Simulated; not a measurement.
```sh
dft run in.yaml --threads 4 --pin off --events-out ev --progress --plain --max-ram 9574MiB
```

```yaml
crystal:
  periodic: [false, false, false]
  atoms:
    - {symbol: O, position_ang: [-0.344624, -0.670201, -2.990407]}
    - {symbol: C, position_ang: [-0.025598, 0.280779, -2.414171]}
    - {symbol: O, position_ang: [0.293428, 1.231759, -1.837934]}
basis:
  gaussian: {orbitals: "def2-TZVPPD.json"}
hamiltonian: {xc: {name: B3LYP}, dispersion: d4}
```

Describe the molecule in this file.

The molecule is CO₂. The point group is D∞h. All atoms lie on one line. Coordination: 1 C linear.

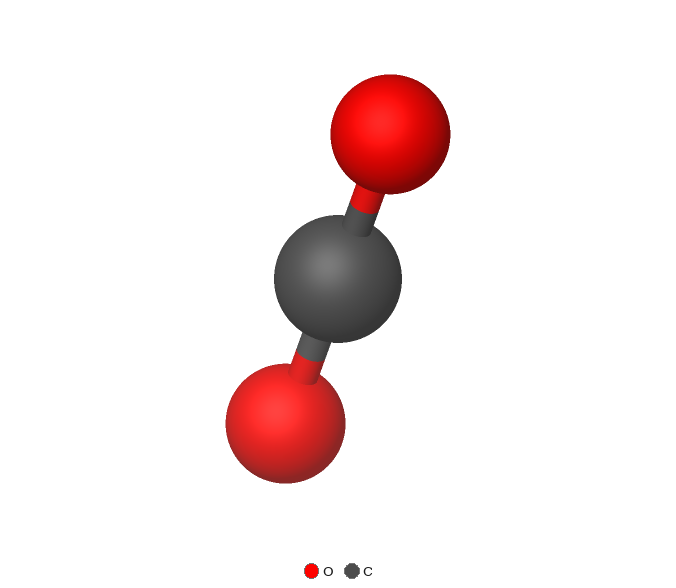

Cost: the B3LYP-D4/def2-TZVPPD run behind this (3 atoms in its input) took 0.5 s (wall time) on 4 threads of Arm Neoverse V2. The host was shared with other jobs. The program was a development build.
